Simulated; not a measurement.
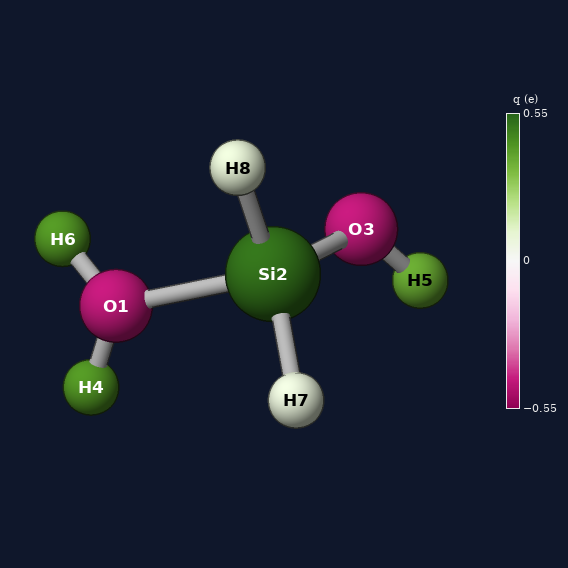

Atoms are coloured by their Mulliken charges. Charge +1, singlet. The geometry was computed by an optimisation with PBE0-D4/def2-TZVP. No frequency run is at hand to confirm it as a minimum. Method: RKS PBE0-D4/def2-TZVP.

### Which atom carries the highest charge (most positive or least negative)?

Si2 (0.51 e).

### And the lowest?

O1, O3 (−0.44 e).

Give the Mulliken charges atom by atom.

| atom | value (e) |
| --- | --- |
| O1 | −0.44 |
| Si2 | 0.51 |
| O3 | −0.44 |
| H4 | 0.42 |
| H5 | 0.37 |
| H6 | 0.42 |
| H7 | 0.07 |
| H8 | 0.08 |

Mulliken values depend strongly on the basis set and can even reverse the polarity of a bond.

The PBE0-D4/def2-TZVP run behind this (8 atoms in its input) took 2.2 min on 2 threads of Intel Xeon Platinum 8259CL. The host was shared, and the program was a development build.
